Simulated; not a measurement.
## Cr2I: geometry relaxation (part 1 of 2)

The run: geometry relaxation of Cr2I (Fd-3m, 6 atoms in the cell). Method and program: DFT PBE, scalar-relativistic, plane waves, PAW, spin-polarised.

The structure was made by swapping elements on the sites of another compound; it need not be a known phase. It belongs to a series of runs on one base structure; here: cubic Laves (C15) type (Fd-3m, No. 227). Figures and captions count atoms from 1; the log counts them from 0 in places.

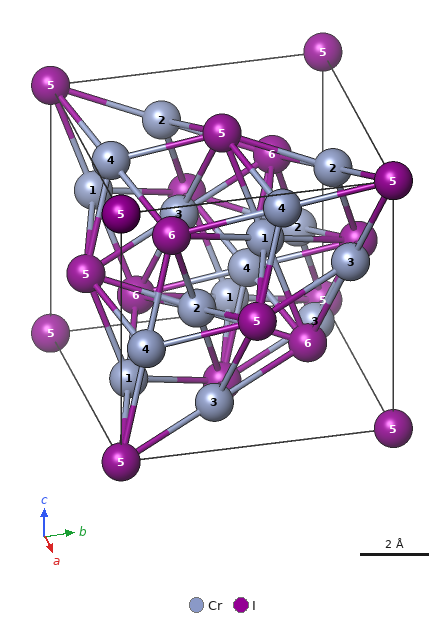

Figure 1. The starting structure (ball-and-stick view of the cell 4 times as large as that of the calculation, set on its symmetry axes, seen at an oblique angle; atoms are numbered from 1 in the order of the input).

**Input file**
```yaml
crystal:
  lattice:
    - [0.0, 4.1857010399, 4.1857010399]
    - [4.1857010399, 0.0, 4.1857010399]
    - [4.1857010399, 4.1857010399, 0.0]
  atoms:
    - { symbol: Cr, position: [0.625, 0.625, 0.625], spin: 4.42 }
    - { symbol: Cr, position: [0.125, 0.625, 0.625], spin: 4.42 }
    - { symbol: Cr, position: [0.625, 0.625, 0.125], spin: 4.42 }
    - { symbol: Cr, position: [0.625, 0.125, 0.625], spin: 4.42 }
    - { symbol: I, position: [0.0, 0.0, 0.0] }
    - { symbol: I, position: [0.25, 0.25, 0.25] }
basis:
  ecutwfc: 420
kpoints:
  mp_grid: { grid: [8, 8, 8] }
hamiltonian:
  xc: pbe
scf:
  occupations: { method: gaussian, width: 0.1 }
output:
  forces: true
  stress: true
  eigenvalues: true
  populations: true
  write_density: true
  write_potential: true
  elf: true
  volumetric_format: npy
magnetization:
  spin_polarized: true
relax:
  adjacent_minimum: "off"
  f_tol: 0.01
  max_steps: 80
  cell: { stress_tol: 0.05 }
```

Run on 1 thread of Arm Neoverse V1, 24 GiB of memory available, shared host.

Run as:
```bash
dft run input.yaml --threads 1 --pin off --max-ram 2560MiB --backend cpu --events-out ev --progress --plain --runs-dir out
```

**What the program printed**
```
Engine: dft, aarch64-unknown-linux-gnu
Pseudopotentials: kind: paw
Pseudopotential: Cr, paw, valence charge 14, recommended cutoff 420 eV (normal), Cr.paw
Pseudopotential: I, paw, valence charge 17, recommended cutoff 420 eV (normal), I.paw
Functional definition: PBE
  parameter kappa = 0.804
  parameter beta = 0.06672455060314922
  exchange = pbe_x(kappa = kappa, mu = beta*pi^2/3)
  correlation = pbe_c(beta = beta)
Crystal: 6 atoms, lattice volume = 146.668 Å³
Basis set: ecut = 420 eV, 2837 PW (Γ), exchange–correlation on 80×80×80 points (8 copies of the dense FFT grid, shifted against one another)
Bands: 65, of which v1, the nominal top of the filled ones, is band 45 counted from 1 (44 counted from 0)
Symmetry: 48 space group operations
Space group: Fd-3m (ITA 227), of the structure as read, at distance tolerance 5.3e-5 Å
Magnetic group: BNS 227.128 (UNI 1630), of the structure as read, at distance tolerance 5.3e-5 Å
k-points: 29 of 512
Non-local potential: Cr, projectors of the file, l = 0: 3, l = 1: 2, l = 2: 3, l = 3: 1
Non-local potential: I, projectors of the file, l = 0: 2, l = 1: 2, l = 2: 2, l = 3: 2
PAW form: soft (Blöchl's): semilocal exchange-correlation on the pseudo side does not see the compensation charge
PAW one-centre angular grid: Cr, 590 points (default); XC on 64 Gauss nodes
PAW one-centre angular grid: I, 590 points (default); XC on 64 Gauss nodes
Initial density: superposition of atomic densities (chi_scale 0.1, normalization cell, long waves kept (reshape's long-wave potential 0.01 eV rms))
Starting moments: Σ|m| = 17.68 μB on 4 of 6 sites
Initial wavefunctions: pseudopotential atomic-orbital guess
Functional: x = pbe(κ = 0.804, μ = 0.2195149727645171), c = pbe(β = 0.06672455060314922)
SCF iter   1: F=—  HF=-28534.494460 eV  |F-HF|=—  |Δ(HF+E_count)|=         —  Δρ=5.90e-2 (↑5.90e-2 ↓3.05e-2)  dr2=2.91e1  dr2_m=5.44e-1  M=17.155 μB ∫|m|=18.167 μB  β_m=0.30  ethr=3.10e-3  ⟨swp⟩=6.7  Hψ=13710  notcnv=0  defer=31
Mixer restart at iter 1: flushing history
preconditioner: auto → Kerker (q_TF=auto, 2.515 Å⁻¹)  [metal: Δε(μ)=0.022 eV  Ē_g=6.409 eV  σ=0.100 eV  W_gap=0.12  n_scr=50 (ndim 8)  ℏωp=18.9 eV  f_vac=0.000  D(μ)=4.61/eV (n_scr^D=26)]
spin=Collinear: Kerker preconditioning applied to the charge; magnetization (m = ρ↑ − ρ↓) channel mixes plain (no charge-response kernel on spin).
SCF iter   2: F=—  HF=-28531.565102 eV  |F-HF|=—  |Δ(HF+E_count)|=    2.93e0  Δρ=2.83e-2 (↑2.83e-2 ↓2.03e-2)  dr2=1.21e1  dr2_m=1.24e-1  M=17.449 μB ∫|m|=18.235 μB  β_m=0.46  ethr=3.10e-3  ⟨swp⟩=3.3  Hψ=6683  notcnv=0  defer=316
SCF iter   3: F=—  HF=-28529.464273 eV  |F-HF|=—  |Δ(HF+E_count)|=    2.10e0  Δρ=9.83e-3 (↑8.56e-3 ↓9.83e-3)  dr2=1.32e0  dr2_m=1.73e-2  M=17.948 μB ∫|m|=18.115 μB  β_m=0.59  ethr=3.10e-3  ⟨swp⟩=2.9  Hψ=6188  notcnv=0  defer=314
SCF iter   4: F=—  HF=-28529.485817 eV  |F-HF|=—  |Δ(HF+E_count)|=   2.15e-2  Δρ=7.04e-3 (↑7.04e-3 ↓3.91e-3)  dr2=1.65e-1  dr2_m=8.64e-3  M=18.139 μB ∫|m|=18.159 μB  β_m=0.79  ethr=1.47e-3  ⟨swp⟩=2.5  Hψ=5793  notcnv=0  defer=301
SCF iter   5: F=—  HF=-28529.552173 eV  |F-HF|=—  |Δ(HF+E_count)|=         —  Δρ=1.40e-3 (↑1.40e-3 ↓1.28e-3)  dr2=1.18e-2  dr2_m=4.66e-4  M=18.148 μB ∫|m|=18.162 μB  β_m=0.79  ethr=1.83e-4  ⟨swp⟩=2.3  Hψ=6007  notcnv=0  defer=301
Mixer restart at iter 5: flushing history
SCF iter   6: F=—  HF=-28529.551696 eV  |F-HF|=—  |Δ(HF+E_count)|=   4.77e-4  Δρ=1.13e-3 (↑1.13e-3 ↓5.21e-4)  dr2=1.81e-3  dr2_m=4.86e-4  M=18.144 μB ∫|m|=18.159 μB  β_m=0.90  ethr=1.31e-5  ⟨swp⟩=2.0  Hψ=4929  notcnv=0  defer=301
SCF iter   7: F=—  HF=-28529.552591 eV  |F-HF|=—  |Δ(HF+E_count)|=   8.95e-4  Δρ=2.92e-4 (↑2.92e-4 ↓2.05e-4)  dr2=3.92e-4  dr2_m=2.30e-5  M=18.135 μB ∫|m|=18.150 μB  β_m=0.87  ethr=2.01e-6  ⟨swp⟩=2.0  Hψ=5707  notcnv=0  defer=301
SCF iter   8: F=—  HF=-28529.552591 eV  |F-HF|=—  |Δ(HF+E_count)|=   3.19e-8  Δρ=3.50e-4 (↑3.50e-4 ↓1.03e-4)  dr2=3.82e-4  dr2_m=3.17e-5  M=18.139 μB ∫|m|=18.153 μB  β_m=0.86  ethr=4.35e-7  ⟨swp⟩=2.0  Hψ=5589  notcnv=0  defer=301
SCF iter   9: F=—  HF=-28529.552547 eV  |F-HF|=—  |Δ(HF+E_count)|=   4.44e-5  Δρ=1.31e-4 (↑1.31e-4 ↓5.08e-5)  dr2=3.25e-5  dr2_m=5.52e-6  M=18.136 μB ∫|m|=18.150 μB  β_m=0.89  ethr=4.24e-7  ⟨swp⟩=2.4  Hψ=4958  notcnv=0  defer=300
SCF iter  10: F=—  HF=-28529.552544 eV  |F-HF|=—  |Δ(HF+E_count)|=   2.99e-6  Δρ=7.99e-5 (↑7.99e-5 ↓2.49e-5)  dr2=1.24e-5  dr2_m=1.55e-6  M=18.137 μB ∫|m|=18.151 μB  β_m=0.95  ethr=3.61e-8  ⟨swp⟩=2.9  Hψ=6233  notcnv=0  defer=300
SCF iter  11: F=—  HF=-28529.552544 eV  |F-HF|=—  |Δ(HF+E_count)|=   4.61e-9  Δρ=5.23e-6 (↑5.23e-6 ↓4.00e-6)  dr2=1.23e-7  dr2_m=3.01e-9  M=18.137 μB ∫|m|=18.151 μB  β_m=0.97  ethr=1.38e-8  ⟨swp⟩=2.6  Hψ=5900  notcnv=0  defer=300
SCF iter  12: F=—  HF=-28529.552544 eV  |F-HF|=—  |Δ(HF+E_count)|=   4.20e-8  Δρ=9.55e-7 (↑9.18e-7 ↓9.55e-7)  dr2=6.16e-9  dr2_m=8.08e-11  M=18.137 μB ∫|m|=18.151 μB  β_m=0.99  ethr=1.36e-10  ⟨swp⟩=2.8  Hψ=6173  notcnv=0  defer=300
SCF iter  13: F=-28529.552544 eV  HF=-28529.552544 eV  |F-HF|=6.11e-10  |Δ(HF+E_count)|=   1.67e-9  Δρ=7.60e-7 (↑7.60e-7 ↓1.54e-7)  dr2=8.75e-10  dr2_m=1.86e-10  M=18.137 μB ∫|m|=18.151 μB  ethr=6.85e-12  ⟨swp⟩=14.4  Hψ=24353  notcnv=0
SCF 1 converged in 13 iterations: F = -28529.552544 eV  dr2 = 8.75e-10
  greatest PAW one-centre occupation: 1.000 electrons in one spin orbital (limit 2), on the Cr atom at site 1 (counted from 0), in its partial waves of l = 0
relax step   1: F+E_penalty+E_count = -28529.55254386 eV  Δ(F+E_penalty+E_count) = +0.000e0 eV  max|allowed force component| = 4.240e-18 eV/Å  Δτ_max = 0.0000 Å  P = +0.002 GPa  Ω = 146.668 Å³  (13 SCF iters, dr2 threshold 1.00e-7 eV, accepted)
Initial density: handed on by an earlier stage of this run
Starting moments: Σ|m| = 17.68 μB on 4 of 6 sites; this step starts from the density that it was given
Initial wavefunctions: pseudopotential atomic-orbital guess (no wavefunctions were taken with the density)
iter 1 solved again at ethr=4.82e-8 eV; its pass at ethr=3.10e-3 eV (dr2=4.33e-5 eV) is discarded
SCF iter   1: F=—  HF=-28529.552540 eV  |F-HF|=—  |Δ(HF+E_count)|=         —  Δρ=4.84e-7 (↑4.84e-7 ↓4.18e-7)  dr2=1.57e-10  dr2_m=1.81e-10  M=18.137 μB ∫|m|=18.151 μB  β_m=0.65  ethr=4.82e-8  ⟨swp⟩=4.1  Hψ=25196  notcnv=0
eigensolver tolerance schedule: the retry pair's looser diagonalisation over-reported the residual by 275201.58 of it (diagonalisation noise at an unbounded share of the residual, at the tolerance the schedule requests for it); recorded, not acted on — ethr = c·dr2/N_el stays at c = 1.0e-1
preconditioner: auto → Kerker (q_TF=auto, 1.975 Å⁻¹)  [metal: Δε(μ)=0.012 eV  Ē_g=6.870 eV  σ=0.100 eV  W_gap=0.07  n_scr=14 (ndim 8)  ℏωp=18.9 eV  f_vac=0.000  D(μ)=7.72/eV (n_scr^D=64)]
spin=Collinear: Kerker preconditioning applied to the charge; magnetization (m = ρ↑ − ρ↓) channel mixes plain (no charge-response kernel on spin).
SCF iter   2: F=—  HF=-28529.552544 eV  |F-HF|=—  |Δ(HF+E_count)|=   3.71e-6  Δρ=2.94e-7 (↑2.94e-7 ↓2.53e-7)  dr2=2.51e-10  dr2_m=7.34e-12  M=18.137 μB ∫|m|=18.151 μB  β_m=0.50  ethr=1.00e-12  ⟨swp⟩=3.6  Hψ=8251  notcnv=0
SCF iter   3: F=—  HF=-28529.552544 eV  |F-HF|=—  |Δ(HF+E_count)|=  1.46e-11  Δρ=1.41e-7 (↑9.83e-8 ↓1.41e-7)  dr2=3.79e-11  dr2_m=6.55e-12  M=18.137 μB ∫|m|=18.151 μB  β_m=0.56  ethr=1.00e-12  ⟨swp⟩=1.5  Hψ=4200  notcnv=0
SCF iter   4: F=-28529.552544 eV  HF=-28529.552544 eV  |F-HF|=2.91e-11  |Δ(HF+E_count)|=  2.18e-11  Δρ=1.31e-7 (↑1.31e-7 ↓9.29e-8)  dr2=5.82e-11  dr2_m=2.26e-12  M=18.137 μB ∫|m|=18.151 μB  ethr=1.00e-12  ⟨swp⟩=7.6  Hψ=16510  notcnv=0
SCF 2 converged in 4 iterations: F = -28529.552544 eV  dr2 = 5.82e-11
relax step   2: F+E_penalty+E_count = -28529.55254386 eV  Δ(F+E_penalty+E_count) = -5.530e-10 eV  max|allowed force component| = 6.553e-18 eV/Å  Δτ_max = 0.0000 Å  P = +0.002 GPa  Ω = 146.668 Å³  stress off target by 1.69e-3 GPa  SCF on the basis re-selected at this cell (its energy is not comparable with the rows above)  (4 SCF iters)
```

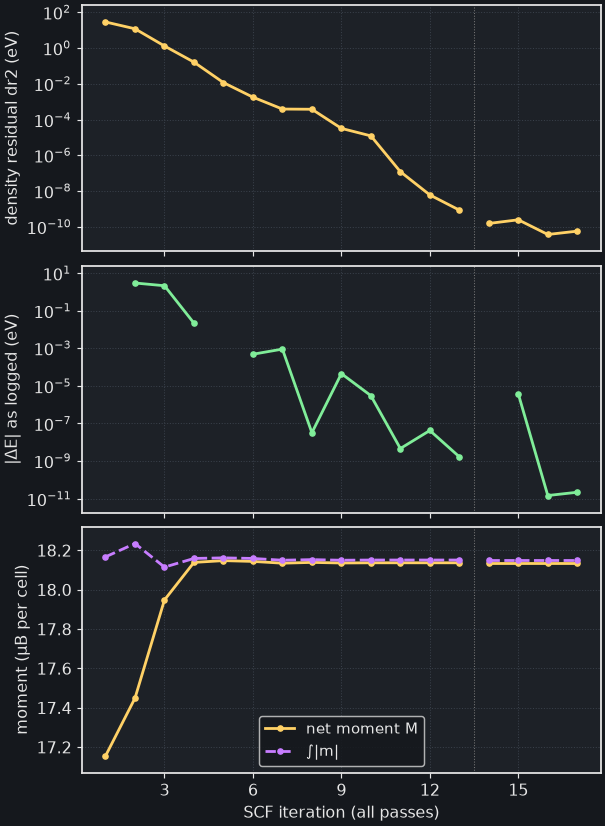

Figure 2. Convergence of the self-consistent field: density residual dr2, size of the energy change and magnetic moment against the SCF iteration. The dotted lines part the SCF passes of the relaxation: geometry steps, rejected trials and re-solves on a re-selected basis. The passes take 13 and 4 iterations. The net moment goes from 17.2 to 18.1 μB per cell.

```
basis re-selected at this cell: Δ(F+E_penalty+E_count) = -5.530e-10 eV, ΔP = -0.000 GPa vs the last step (what re-selecting the basis moved, of the pressure what is left beyond the Pulay correction that the steps carried, after the strain that the cell walked since its last selection, with what the two solves' SCF thresholds leave and, on support functions, any second-order correction that the steps lacked; it is no measure of the basis error at this ecutwfc). This SCF's stress stands 1.69e-3 GPa from its target on what of the cell is left free (relax.cell.stress_tol is 5.00e-2 GPa) and its largest allowed force component is 6.55e-18 eV/Å (relax.f_tol is 1.00e-2 eV/Å): within both
WARN: an SCF from antiferromagnetic starting moments (-4.42, -4.42, 4.42, 4.42, 0.00, 0.00 Bohr magnetons, atom by atom) was not made, by what the run has read of turns of its moments that order reads lower: the deck asks for what bars it, or types moments that do (magnetization.spin_polarized, in the input reference, names some of the keys), or the run goes by scf.lower_state_search: light, the default, which as a rule tries one only behind a close that has lost an order of both signs, or on which an open d or half-filled 4f shell of a PAW file has lost a moment that was set nearer to Hund's than to what is left; or, under a Hubbard U, one that names an f shell that the input leaves bare beside given moments, or a larger moment for a shell of low spin that is given one. standard, with a start from the atoms, tries one behind each close (in a relaxation, ahead of its steps or at their end). To set out from that order, type those moments (crystal.atoms[].spin; where shells were raised to Hund's moment, beside crystal.symmetry.detect: false) under scf.lower_state_search: light. The bands of the close that named these starting moments, or of the one ahead of a search that led to it (under cold or Methfessel-Paxton smearing those of the Gaussian ahead of it) read a cost of -816.03 meV for the turn to them, carried on from a small turn (-816.03 by the pairs of d shells alone)
SCF converged after 4 iterations
Magnetization: 18.1369 μB (54.0685 up, 35.9315 down)
Absolute magnetization: 18.1445 μB (∫|ρ↑−ρ↓|, with the PAW one-centre terms)
Spin contamination: 0.1437 ħ² per cell (⟨S²⟩ above its minimum at these occupations)
Per-site moments (μB) at R_I (Å): [(4.019882036484996, 1.2208917555998104), (4.019882036484995, 1.2208917555998104), (4.019882036484996, 1.2208917555998104), (4.0198820364849945, 1.2208917555998104), (0.07000935592290204, 1.4316224828759614), (0.0700093559229022, 1.4316224828759614)]
Free energy (F): -28529.552544 eV
Harris-Foulkes:  -28529.552544 eV  (|F-HF|=2.91e-11)
Internal energy: -28529.513965 eV  (E = F + TS)
E sigma→0 (E₀):  -28529.533254 eV
Entropy (-TS):   -0.038579 eV (-6.430 meV/atom)
Fermi energy:    10.096715 eV
--- Per-component energies (eV) ---
  E_band       = -1701.217332
  E_kinetic    = 1741.047224
  E_local      = -10208.207965  (includes V_loc(G=0)·N_el)
  E_nonlocal   = 166.131794
  E_hartree    = 4688.817728
  E_xc         = -802.346833
  E_vxc        = -952.806974  (∫ρ·V_xc dr)
  E_paw        = -14436.316997  (= ΣΔE_a)
  E_vpaw       = -1825.019204  (= ΣTr[D̂ρ^β])
  E_aug_tail   = 0.001650  (compensation charges beyond the density's cutoff)
  E_ewald      = -9678.640566
  E_smearing   = -0.038579  (= −TS)
  E_closure    = 0.000000  (closes the sum)
  Σ components = -28529.552544   (vs F -28529.552544, Δ=0.00e0)
```

Timing: the PBE cell relaxation behind this (6 atoms in its input) took 2 min of wall time on one thread of Arm Neoverse V1. The machine was shared, so the time is rough. The program was a development build.
